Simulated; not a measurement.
**MgH8Cl2O4: molecular dynamics (part 1 of 2)**

The run: molecular dynamics of MgH8Cl2O4 (disordered cell, 15 atoms in the cell). Method and program: DFT PBE-D3(BJ), scalar-relativistic, plane waves, PAW, no spin polarisation.

It belongs to a series of runs on one base structure; here: dynamics from the last frame of the run before. Figures and captions count atoms from 1; the log counts them from 0 in places.

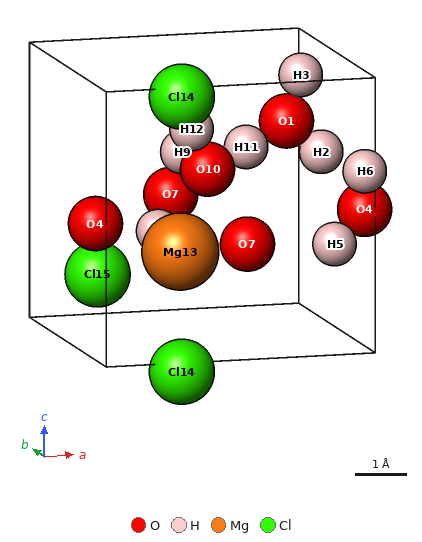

Figure 1. The starting structure (spheres-only view of the cell of the calculation, seen slightly off an axis; bonded neighbours outside the cell are drawn too; atoms are numbered from 1 in the order of the input).

Input:
```yaml
crystal:
  lattice:
    - [5.511272, 0.0, 0.0]
    - [0.0, 5.511272, 0.0]
    - [0.0, 0.0, 5.511272]
  atoms:
    - { symbol: O, position: [0.84842439, 0.62756883, 0.73745459] }
    - { symbol: H, position: [0.97570351, 0.62159662, 0.62005237] }
    - { symbol: H, position: [0.89420442, 0.60307503, 0.90687923] }
    - { symbol: O, position: [-0.01296441, 0.09549934, 0.50503952] }
    - { symbol: H, position: [-0.14469597, 0.02552579, 0.39821299] }
    - { symbol: H, position: [-0.03423283, 0.0194497, 0.65824744] }
    - { symbol: O, position: [0.49164337, 0.88423754, 0.44251594] }
    - { symbol: H, position: [0.41240426, 0.77125132, 0.33341872] }
    - { symbol: H, position: [0.51497501, 0.81647573, 0.60783372] }
    - { symbol: O, position: [0.48437402, 0.3798531, 0.62582369] }
    - { symbol: H, position: [0.64753174, 0.44920086, 0.68566345] }
    - { symbol: H, position: [0.40541177, 0.31004575, 0.78809311] }
    - { symbol: Mg, position: [0.33069041, 0.19500398, 0.36731501] }
    - { symbol: Cl, position: [0.28998191, 1.03201891, 0.96221976] }
    - { symbol: Cl, position: [0.12843407, 0.56405876, 0.22826089] }
basis:
  ecutwfc: 420.0
kpoints:
  mp_grid: { grid: [1, 1, 1] }
hamiltonian:
  xc: pbe
  dispersion: d3bj
scf:
  occupations: { method: fermi_dirac, width: 0.05 }
  lower_state_search: "off"
md:
  timestep: 0.5
  n_steps: 400
  ensemble: nvt_nose_hoover
  temperature: 500.0
  initial_velocities: maxwell_boltzmann
  seed: 888771
  nose_hoover: { tau: 50.0, chain_length: 1 }
```

Machine: 1 thread of Arm Neoverse V1, 24 GiB of memory available, shared host.

Launch command:
```bash
dft run input.yaml --threads 1 --pin off --max-ram 3072MiB --backend cpu --events-out ev --progress --plain --runs-dir out
```

Output:
```
Warning: md: disabling space-group detection — thermal motion breaks the input geometry's symmetry, so no spatial operation reduces the k-mesh or symmetrises the density; time reversal is kept, so that k and −k are solved as one point where they differ and the mesh holds both, and exact exchange and, on two spinor components, a DFT+U term hold to it where the run has them: on two components no moment then forms, and a state that bears one, which a typed moment (crystal.atoms[].spin; refused beside efield: under a hybrid functional) reaches, can lie lower, under hf by electronvolts; crystal.symmetry.detect: false (a key that needs symmetry detection or time reversal refuses this as the deck is read) with time_reversal: false beside it drops time reversal too
Engine: dft, aarch64-unknown-linux-gnu
Pseudopotentials: kind: paw
Pseudopotential: O, paw, valence charge 6, recommended cutoff 420 eV (normal), O.paw
Pseudopotential: H, paw, valence charge 1, recommended cutoff 420 eV (normal), H.paw
Pseudopotential: Mg, paw, valence charge 10, recommended cutoff 420 eV (normal), Mg.paw
Pseudopotential: Cl, paw, valence charge 7, recommended cutoff 420 eV (normal), Cl.paw
Functional definition: PBE
  parameter kappa = 0.804
  parameter beta = 0.06672455060314922
  exchange = pbe_x(kappa = kappa, mu = beta*pi^2/3)
  correlation = pbe_c(beta = beta)
Crystal: 15 atoms, lattice volume = 167.400 Å³
Basis set: ecut = 420 eV, 3239 PW (Γ), exchange–correlation on 80×80×80 points (8 copies of the dense FFT grid, shifted against one another)
Bands: 43, of which v1, the nominal top of the filled ones, is band 28 counted from 1 (27 counted from 0)
Symmetry: 1 space group operations
k-points: 1
Non-local potential: O, projectors of the file, l = 0: 2, l = 1: 2, l = 2: 1
Non-local potential: H, projectors of the file, l = 0: 2, l = 1: 1
Non-local potential: Mg, projectors of the file, l = 0: 3, l = 1: 2, l = 2: 1
Non-local potential: Cl, projectors of the file, l = 0: 2, l = 1: 2, l = 2: 2
PAW form: soft (Blöchl's): semilocal exchange-correlation on the pseudo side does not see the compensation charge
PAW one-centre angular grid: O, 110 points (default); XC on 64 Gauss nodes
PAW one-centre angular grid: H, 110 points (default); XC on 64 Gauss nodes
PAW one-centre angular grid: Mg, 110 points (default); XC on 64 Gauss nodes
PAW one-centre angular grid: Cl, 110 points (default); XC on 64 Gauss nodes
Initial density: superposition of atomic densities (neutral atoms: chi_scale 0, normalization atom), corrected by the library's trained network
Initial wavefunctions: pseudopotential atomic-orbital guess
Functional: x = pbe(κ = 0.804, μ = 0.2195149727645171), c = pbe(β = 0.06672455060314922)
SCF iter   1: F=—  HF=-6487.297459 eV  |F-HF|=—  |Δ(HF+E_count)|=         —  Δρ=3.91e-3  dr2=2.54e-2  ethr=1.77e-3  ⟨swp⟩=6.0  Hψ=198  notcnv=0  defer=1
preconditioner: auto → Resta (q_TF=auto, 2.273 Å⁻¹)  ε∞=2.5  [insulator: Δε(μ)=4.211 eV  Ē_g=16.367 eV  σ=0.050 eV  W_gap=1.00  n_scr=26 (ndim 8)  ℏωp=19.9 eV  f_vac=0.175  D(μ)=0.00/eV (n_scr^D=0)  ε∞_Penn≈2.5]
SCF iter   2: F=—  HF=-6487.290916 eV  |F-HF|=—  |Δ(HF+E_count)|=   6.54e-3  Δρ=1.83e-3  dr2=5.79e-3  ethr=4.54e-5  ⟨swp⟩=3.0  Hψ=83  notcnv=0  defer=6
SCF iter   3: F=—  HF=-6487.289561 eV  |F-HF|=—  |Δ(HF+E_count)|=   1.36e-3  Δρ=6.58e-4  dr2=9.97e-4  ethr=1.03e-5  ⟨swp⟩=2.0  Hψ=64  notcnv=0  defer=6
SCF iter   4: F=—  HF=-6487.289367 eV  |F-HF|=—  |Δ(HF+E_count)|=   1.94e-4  Δρ=2.67e-4  dr2=1.23e-4  ethr=1.78e-6  ⟨swp⟩=2.0  Hψ=54  notcnv=0  defer=6
SCF iter   5: F=—  HF=-6487.289332 eV  |F-HF|=—  |Δ(HF+E_count)|=   3.45e-5  Δρ=8.56e-5  dr2=1.07e-5  ethr=2.20e-7  ⟨swp⟩=2.0  Hψ=55  notcnv=0  defer=6
SCF iter   6: F=—  HF=-6487.289314 eV  |F-HF|=—  |Δ(HF+E_count)|=   1.80e-5  Δρ=2.07e-5  dr2=7.12e-7  ethr=1.92e-8  ⟨swp⟩=2.0  Hψ=57  notcnv=0  defer=6
SCF iter   7: F=—  HF=-6487.289314 eV  |F-HF|=—  |Δ(HF+E_count)|=   2.72e-7  Δρ=1.24e-5  dr2=2.00e-7  ethr=1.27e-9  ⟨swp⟩=2.0  Hψ=61  notcnv=0  defer=6
SCF iter   8: F=—  HF=-6487.289314 eV  |F-HF|=—  |Δ(HF+E_count)|=   5.77e-8  Δρ=4.04e-6  dr2=2.13e-8  ethr=3.57e-10  ⟨swp⟩=2.0  Hψ=58  notcnv=0  defer=6
SCF iter   9: F=-6487.289314 eV  HF=-6487.289314 eV  |F-HF|=1.22e-10  |Δ(HF+E_count)|=   5.08e-9  Δρ=7.42e-7  dr2=1.14e-9  ethr=2.68e-11  ⟨swp⟩=5.0  Hψ=133  notcnv=0
SCF 1 converged in 9 iterations: F = -6487.289314 eV  dr2 = 1.14e-9
  greatest PAW one-centre occupation: 1.000 electrons in one spin orbital (limit 2), on the Mg atom at site 12 (counted from 0), in its partial waves of l = 0
md step     0: t =     0.00 fs  T =   500.0 K  F+E_penalty+E_count = -6487.28931414 eV  E_kin = 0.904820 eV  conserved = -6486.38449415 eV  (9 SCF iters)
Initial density: handed on by an earlier stage of this run
Initial wavefunctions: those handed on with the density
iter 1 solved again at ethr=9.03e-6 eV; its pass at ethr=3.10e-3 eV (dr2=5.06e-3 eV) is discarded
SCF iter   1: F=—  HF=-6487.323866 eV  |F-HF|=—  |Δ(HF+E_count)|=         —  Δρ=2.72e-3  dr2=5.45e-3  ethr=9.03e-6  ⟨swp⟩=3.0  Hψ=197  notcnv=0
preconditioner: auto → Resta (q_TF=auto, 2.273 Å⁻¹)  ε∞=2.5  [insulator: Δε(μ)=4.113 eV  Ē_g=16.370 eV  σ=0.050 eV  W_gap=1.00  n_scr=26 (ndim 8)  ℏωp=19.9 eV  f_vac=0.179  D(μ)=0.00/eV (n_scr^D=0)  ε∞_Penn≈2.5]
SCF iter   2: F=—  HF=-6487.323489 eV  |F-HF|=—  |Δ(HF+E_count)|=   3.77e-4  Δρ=1.26e-3  dr2=1.10e-3  ethr=9.03e-6  ⟨swp⟩=2.0  Hψ=59  notcnv=0
SCF iter   3: F=—  HF=-6487.323608 eV  |F-HF|=—  |Δ(HF+E_count)|=   1.18e-4  Δρ=4.94e-4  dr2=2.32e-4  ethr=1.97e-6  ⟨swp⟩=2.0  Hψ=54  notcnv=0
SCF iter   4: F=—  HF=-6487.323616 eV  |F-HF|=—  |Δ(HF+E_count)|=   8.49e-6  Δρ=7.68e-5  dr2=1.30e-5  ethr=4.14e-7  ⟨swp⟩=2.0  Hψ=64  notcnv=0
SCF iter   5: F=—  HF=-6487.323644 eV  |F-HF|=—  |Δ(HF+E_count)|=   2.82e-5  Δρ=4.00e-5  dr2=2.15e-6  ethr=2.32e-8  ⟨swp⟩=3.0  Hψ=79  notcnv=0
SCF iter   6: F=—  HF=-6487.323644 eV  |F-HF|=—  |Δ(HF+E_count)|=   7.25e-8  Δρ=1.48e-5  dr2=2.59e-7  ethr=3.84e-9  ⟨swp⟩=2.0  Hψ=62  notcnv=0
SCF iter   7: F=-6487.323644 eV  HF=-6487.323644 eV  |F-HF|=5.63e-9  |Δ(HF+E_count)|=   2.47e-8  Δρ=2.77e-6  dr2=1.28e-8  ethr=2.68e-11  ⟨swp⟩=4.0  Hψ=167  notcnv=0
SCF 2 converged in 7 iterations: F = -6487.323644 eV  dr2 = 1.28e-8
md step     1: t =     0.50 fs  T =   518.4 K  F+E_penalty+E_count = -6487.32364435 eV  E_kin = 0.938184 eV  conserved = -6486.38545906 eV  (7 SCF iters)
[... from here on the SCF iterations and repeated set-up lines of each step are left out, up to the last step ...]
md step     2: t =     1.00 fs  T =   532.2 K  F+E_penalty+E_count = -6487.34952178 eV  E_kin = 0.963127 eV  conserved = -6486.38638641 eV  (7 SCF iters)
md step     3: t =     1.50 fs  T =   534.2 K  F+E_penalty+E_count = -6487.35355567 eV  E_kin = 0.966735 eV  conserved = -6486.38679281 eV  (8 SCF iters)
md step     4: t =     2.00 fs  T =   521.6 K  F+E_penalty+E_count = -6487.33035368 eV  E_kin = 0.943846 eV  conserved = -6486.38644817 eV  (8 SCF iters)
md step     5: t =     2.50 fs  T =   497.5 K  F+E_penalty+E_count = -6487.28588243 eV  E_kin = 0.900259 eV  conserved = -6486.38552497 eV  (5 SCF iters)
md step     6: t =     3.00 fs  T =   469.8 K  F+E_penalty+E_count = -6487.23479244 eV  E_kin = 0.850167 eV  conserved = -6486.38449195 eV  (4 SCF iters)
md step     7: t =     3.50 fs  T =   447.3 K  F+E_penalty+E_count = -6487.19341568 eV  E_kin = 0.809489 eV  conserved = -6486.38376978 eV  (3 SCF iters)
md step     8: t =     4.00 fs  T =   436.4 K  F+E_penalty+E_count = -6487.17335242 eV  E_kin = 0.789694 eV  conserved = -6486.38349505 eV  (4 SCF iters)
md step     9: t =     4.50 fs  T =   439.5 K  F+E_penalty+E_count = -6487.17902927 eV  E_kin = 0.795256 eV  conserved = -6486.38362341 eV  (4 SCF iters)
md step    10: t =     5.00 fs  T =   455.2 K  F+E_penalty+E_count = -6487.20804689 eV  E_kin = 0.823820 eV  conserved = -6486.38411010 eV  (7 SCF iters)
md step    11: t =     5.50 fs  T =   479.1 K  F+E_penalty+E_count = -6487.25196934 eV  E_kin = 0.867017 eV  conserved = -6486.38488405 eV  (4 SCF iters)
md step    12: t =     6.00 fs  T =   504.0 K  F+E_penalty+E_count = -6487.29774200 eV  E_kin = 0.911986 eV  conserved = -6486.38574652 eV  (4 SCF iters)
md step    13: t =     6.50 fs  T =   522.0 K  F+E_penalty+E_count = -6487.33097556 eV  E_kin = 0.944623 eV  conserved = -6486.38640338 eV  (4 SCF iters)
md step    14: t =     7.00 fs  T =   527.2 K  F+E_penalty+E_count = -6487.34057858 eV  E_kin = 0.954077 eV  conserved = -6486.38660663 eV  (4 SCF iters)
md step    15: t =     7.50 fs  T =   517.5 K  F+E_penalty+E_count = -6487.32268503 eV  E_kin = 0.936570 eV  conserved = -6486.38626428 eV  (4 SCF iters)
md step    16: t =     8.00 fs  T =   495.6 K  F+E_penalty+E_count = -6487.28216048 eV  E_kin = 0.896877 eV  conserved = -6486.38547008 eV  (3 SCF iters)
md step    17: t =     8.50 fs  T =   468.0 K  F+E_penalty+E_count = -6487.23112429 eV  E_kin = 0.846866 eV  conserved = -6486.38448156 eV  (3 SCF iters)
md step    18: t =     9.00 fs  T =   442.9 K  F+E_penalty+E_count = -6487.18489005 eV  E_kin = 0.801523 eV  conserved = -6486.38363581 eV  (4 SCF iters)
md step    19: t =     9.50 fs  T =   427.6 K  F+E_penalty+E_count = -6487.15671057 eV  E_kin = 0.773835 eV  conserved = -6486.38320453 eV  (4 SCF iters)
md step    20: t =    10.00 fs  T =   425.9 K  F+E_penalty+E_count = -6487.15352128 eV  E_kin = 0.770649 eV  conserved = -6486.38328293 eV  (7 SCF iters)
md step    21: t =    10.50 fs  T =   437.1 K  F+E_penalty+E_count = -6487.17430428 eV  E_kin = 0.791003 eV  conserved = -6486.38381745 eV  (4 SCF iters)
md step    22: t =    11.00 fs  T =   456.8 K  F+E_penalty+E_count = -6487.21078467 eV  E_kin = 0.826722 eV  conserved = -6486.38470787 eV  (4 SCF iters)
md step    23: t =    11.50 fs  T =   477.5 K  F+E_penalty+E_count = -6487.24912664 eV  E_kin = 0.864092 eV  conserved = -6486.38582894 eV  (4 SCF iters)
md step    24: t =    12.00 fs  T =   489.8 K  F+E_penalty+E_count = -6487.27227066 eV  E_kin = 0.886273 eV  conserved = -6486.38695512 eV  (4 SCF iters)
md step    25: t =    12.50 fs  T =   484.8 K  F+E_penalty+E_count = -6487.26385556 eV  E_kin = 0.877286 eV  conserved = -6486.38769560 eV  (4 SCF iters)
md step    26: t =    13.00 fs  T =   457.7 K  F+E_penalty+E_count = -6487.21447648 eV  E_kin = 0.828223 eV  conserved = -6486.38754818 eV  (4 SCF iters)
md step    27: t =    13.50 fs  T =   411.4 K  F+E_penalty+E_count = -6487.12912854 eV  E_kin = 0.744418 eV  conserved = -6486.38617550 eV  (4 SCF iters)
md step    28: t =    14.00 fs  T =   358.7 K  F+E_penalty+E_count = -6487.03142136 eV  E_kin = 0.649165 eV  conserved = -6486.38389625 eV  (4 SCF iters)
md step    29: t =    14.50 fs  T =   319.1 K  F+E_penalty+E_count = -6486.95760447 eV  E_kin = 0.577504 eV  conserved = -6486.38192767 eV  (4 SCF iters)
md step    30: t =    15.00 fs  T =   308.5 K  F+E_penalty+E_count = -6486.93792953 eV  E_kin = 0.558321 eV  conserved = -6486.38165132 eV  (7 SCF iters)
md step    31: t =    15.50 fs  T =   329.2 K  F+E_penalty+E_count = -6486.97662157 eV  E_kin = 0.595645 eV  conserved = -6486.38328114 eV  (4 SCF iters)
md step    32: t =    16.00 fs  T =   368.0 K  F+E_penalty+E_count = -6487.04887301 eV  E_kin = 0.665879 eV  conserved = -6486.38562812 eV  (4 SCF iters)
md step    33: t =    16.50 fs  T =   405.5 K  F+E_penalty+E_count = -6487.11803943 eV  E_kin = 0.733797 eV  conserved = -6486.38727836 eV  (5 SCF iters)
md step    34: t =    17.00 fs  T =   427.1 K  F+E_penalty+E_count = -6487.15691142 eV  E_kin = 0.772815 eV  conserved = -6486.38759423 eV  (4 SCF iters)
md step    35: t =    17.50 fs  T =   428.5 K  F+E_penalty+E_count = -6487.15821793 eV  E_kin = 0.775442 eV  conserved = -6486.38677106 eV  (4 SCF iters)
md step    36: t =    18.00 fs  T =   415.3 K  F+E_penalty+E_count = -6487.13245204 eV  E_kin = 0.751510 eV  conserved = -6486.38545030 eV  (4 SCF iters)
md step    37: t =    18.50 fs  T =   397.4 K  F+E_penalty+E_count = -6487.09842078 eV  E_kin = 0.719126 eV  conserved = -6486.38432221 eV  (4 SCF iters)
md step    38: t =    19.00 fs  T =   383.8 K  F+E_penalty+E_count = -6487.07271322 eV  E_kin = 0.694461 eV  conserved = -6486.38380715 eV  (3 SCF iters)
md step    39: t =    19.50 fs  T =   378.7 K  F+E_penalty+E_count = -6487.06308455 eV  E_kin = 0.685279 eV  conserved = -6486.38390768 eV  (4 SCF iters)
md step    40: t =    20.00 fs  T =   381.5 K  F+E_penalty+E_count = -6487.06807446 eV  E_kin = 0.690434 eV  conserved = -6486.38432132 eV  (7 SCF iters)
md step    41: t =    20.50 fs  T =   389.0 K  F+E_penalty+E_count = -6487.08127899 eV  E_kin = 0.703865 eV  conserved = -6486.38471386 eV  (4 SCF iters)
md step    42: t =    21.00 fs  T =   397.5 K  F+E_penalty+E_count = -6487.09633251 eV  E_kin = 0.719375 eV  conserved = -6486.38492144 eV  (4 SCF iters)
md step    43: t =    21.50 fs  T =   405.2 K  F+E_penalty+E_count = -6487.10958247 eV  E_kin = 0.733289 eV  conserved = -6486.38496445 eV  (4 SCF iters)
md step    44: t =    22.00 fs  T =   411.4 K  F+E_penalty+E_count = -6487.12001657 eV  E_kin = 0.744476 eV  conserved = -6486.38495951 eV  (4 SCF iters)
md step    45: t =    22.50 fs  T =   416.0 K  F+E_penalty+E_count = -6487.12763800 eV  E_kin = 0.752802 eV  conserved = -6486.38503870 eV  (4 SCF iters)
md step    46: t =    23.00 fs  T =   418.5 K  F+E_penalty+E_count = -6487.13151879 eV  E_kin = 0.757245 eV  conserved = -6486.38529315 eV  (4 SCF iters)
md step    47: t =    23.50 fs  T =   417.0 K  F+E_penalty+E_count = -6487.12848743 eV  E_kin = 0.754663 eV  conserved = -6486.38568572 eV  (4 SCF iters)
md step    48: t =    24.00 fs  T =   409.2 K  F+E_penalty+E_count = -6487.11380197 eV  E_kin = 0.740569 eV  conserved = -6486.38595217 eV  (4 SCF iters)
md step    49: t =    24.50 fs  T =   394.0 K  F+E_penalty+E_count = -6487.08506418 eV  E_kin = 0.712958 eV  conserved = -6486.38568566 eV  (4 SCF iters)
md step    50: t =    25.00 fs  T =   374.4 K  F+E_penalty+E_count = -6487.04782277 eV  E_kin = 0.677518 eV  conserved = -6486.38473682 eV  (8 SCF iters)
md step    51: t =    25.50 fs  T =   358.5 K  F+E_penalty+E_count = -6487.01710836 eV  E_kin = 0.648783 eV  conserved = -6486.38360387 eV  (4 SCF iters)
md step    52: t =    26.00 fs  T =   355.2 K  F+E_penalty+E_count = -6487.00982011 eV  E_kin = 0.642780 eV  conserved = -6486.38317855 eV  (3 SCF iters)
md step    53: t =    26.50 fs  T =   367.6 K  F+E_penalty+E_count = -6487.03201993 eV  E_kin = 0.665217 eV  conserved = -6486.38385068 eV  (4 SCF iters)
md step    54: t =    27.00 fs  T =   390.4 K  F+E_penalty+E_count = -6487.07353031 eV  E_kin = 0.706527 eV  conserved = -6486.38504088 eV  (4 SCF iters)
md step    55: t =    27.50 fs  T =   414.1 K  F+E_penalty+E_count = -6487.11611248 eV  E_kin = 0.749393 eV  conserved = -6486.38583857 eV  (4 SCF iters)
md step    56: t =    28.00 fs  T =   431.6 K  F+E_penalty+E_count = -6487.14656905 eV  E_kin = 0.780970 eV  conserved = -6486.38588252 eV  (4 SCF iters)
md step    57: t =    28.50 fs  T =   441.2 K  F+E_penalty+E_count = -6487.16244383 eV  E_kin = 0.798460 eV  conserved = -6486.38549015 eV  (4 SCF iters)
md step    58: t =    29.00 fs  T =   445.2 K  F+E_penalty+E_count = -6487.16797707 eV  E_kin = 0.805573 eV  conserved = -6486.38517066 eV  (4 SCF iters)
md step    59: t =    29.50 fs  T =   445.3 K  F+E_penalty+E_count = -6487.16694911 eV  E_kin = 0.805838 eV  conserved = -6486.38516298 eV  (3 SCF iters)
md step    60: t =    30.00 fs  T =   441.6 K  F+E_penalty+E_count = -6487.15913123 eV  E_kin = 0.799145 eV  conserved = -6486.38533507 eV  (7 SCF iters)
md step    61: t =    30.50 fs  T =   432.8 K  F+E_penalty+E_count = -6487.14203279 eV  E_kin = 0.783300 eV  conserved = -6486.38537936 eV  (4 SCF iters)
md step    62: t =    31.00 fs  T =   419.0 K  F+E_penalty+E_count = -6487.11530609 eV  E_kin = 0.758170 eV  conserved = -6486.38506706 eV  (4 SCF iters)
md step    63: t =    31.50 fs  T =   402.8 K  F+E_penalty+E_count = -6487.08406257 eV  E_kin = 0.728855 eV  conserved = -6486.38440187 eV  (4 SCF iters)
md step    64: t =    32.00 fs  T =   389.8 K  F+E_penalty+E_count = -6487.05867626 eV  E_kin = 0.705469 eV  conserved = -6486.38364822 eV  (4 SCF iters)
md step    65: t =    32.50 fs  T =   386.3 K  F+E_penalty+E_count = -6487.05065938 eV  E_kin = 0.699114 eV  conserved = -6486.38323779 eV  (4 SCF iters)
md step    66: t =    33.00 fs  T =   395.4 K  F+E_penalty+E_count = -6487.06611695 eV  E_kin = 0.715546 eV  conserved = -6486.38355620 eV  (4 SCF iters)
md step    67: t =    33.50 fs  T =   414.3 K  F+E_penalty+E_count = -6487.10006831 eV  E_kin = 0.749747 eV  conserved = -6486.38467570 eV  (4 SCF iters)
md step    68: t =    34.00 fs  T =   433.9 K  F+E_penalty+E_count = -6487.13563517 eV  E_kin = 0.785249 eV  conserved = -6486.38620088 eV  (4 SCF iters)
md step    69: t =    34.50 fs  T =   442.2 K  F+E_penalty+E_count = -6487.15027562 eV  E_kin = 0.800241 eV  conserved = -6486.38737840 eV  (4 SCF iters)
md step    70: t =    35.00 fs  T =   430.3 K  F+E_penalty+E_count = -6487.12727103 eV  E_kin = 0.778707 eV  conserved = -6486.38744969 eV  (7 SCF iters)
md step    71: t =    35.50 fs  T =   398.6 K  F+E_penalty+E_count = -6487.06700040 eV  E_kin = 0.721241 eV  conserved = -6486.38613170 eV  (4 SCF iters)
md step    72: t =    36.00 fs  T =   358.3 K  F+E_penalty+E_count = -6486.99062671 eV  E_kin = 0.648360 eV  conserved = -6486.38402430 eV  (4 SCF iters)
md step    73: t =    36.50 fs  T =   326.7 K  F+E_penalty+E_count = -6486.93061579 eV  E_kin = 0.591246 eV  conserved = -6486.38241645 eV  (4 SCF iters)
SCF 400 converged in 4 iterations: F = -6486.570895 eV  dr2 = 2.63e-9
md step   399: t =   199.50 fs  T =   476.7 K  F+E_penalty+E_count = -6486.57089508 eV  E_kin = 0.862616 eV  conserved = -6486.38550228 eV  (4 SCF iters)
iter 1 solved again at ethr=1.79e-5 eV; its pass at ethr=3.10e-3 eV (dr2=1.00e-2 eV) is discarded
SCF iter   1: F=—  HF=-6486.491122 eV  |F-HF|=—  |Δ(HF+E_count)|=         —  Δρ=3.56e-3  dr2=1.00e-2  ethr=1.79e-5  ⟨swp⟩=3.0  Hψ=210  notcnv=0
preconditioner: auto → Resta (q_TF=auto, 2.273 Å⁻¹)  ε∞=2.5  [insulator: Δε(μ)=3.964 eV  Ē_g=16.298 eV  σ=0.050 eV  W_gap=1.00  n_scr=26 (ndim 8)  ℏωp=19.9 eV  f_vac=0.184  D(μ)=0.00/eV (n_scr^D=0)  ε∞_Penn≈2.5]
SCF iter   2: F=—  HF=-6486.489301 eV  |F-HF|=—  |Δ(HF+E_count)|=   1.82e-3  Δρ=1.53e-3  dr2=1.37e-3  ethr=1.79e-5  ⟨swp⟩=2.0  Hψ=61  notcnv=0
SCF iter   3: F=—  HF=-6486.489241 eV  |F-HF|=—  |Δ(HF+E_count)|=   6.09e-5  Δρ=6.47e-4  dr2=2.68e-4  ethr=2.45e-6  ⟨swp⟩=3.0  Hψ=75  notcnv=0
SCF iter   4: F=—  HF=-6486.489268 eV  |F-HF|=—  |Δ(HF+E_count)|=   2.72e-5  Δρ=7.67e-5  dr2=9.47e-6  ethr=4.78e-7  ⟨swp⟩=3.0  Hψ=75  notcnv=0
SCF iter   5: F=—  HF=-6486.489240 eV  |F-HF|=—  |Δ(HF+E_count)|=   2.76e-5  Δρ=5.31e-5  dr2=3.66e-6  ethr=1.69e-8  ⟨swp⟩=2.0  Hψ=60  notcnv=0
SCF iter   6: F=—  HF=-6486.489240 eV  |F-HF|=—  |Δ(HF+E_count)|=   4.89e-7  Δρ=1.24e-5  dr2=2.01e-7  ethr=6.54e-9  ⟨swp⟩=2.0  Hψ=60  notcnv=0
SCF iter   7: F=-6486.489240 eV  HF=-6486.489240 eV  |F-HF|=3.92e-9  |Δ(HF+E_count)|=   1.20e-7  Δρ=2.68e-6  dr2=1.05e-8  ethr=2.68e-11  ⟨swp⟩=4.0  Hψ=166  notcnv=0
SCF 401 converged in 7 iterations: F = -6486.489240 eV  dr2 = 1.05e-8
md step   400: t =   200.00 fs  T =   431.0 K  F+E_penalty+E_count = -6486.48923976 eV  E_kin = 0.779924 eV  conserved = -6486.38380544 eV  (7 SCF iters)
```
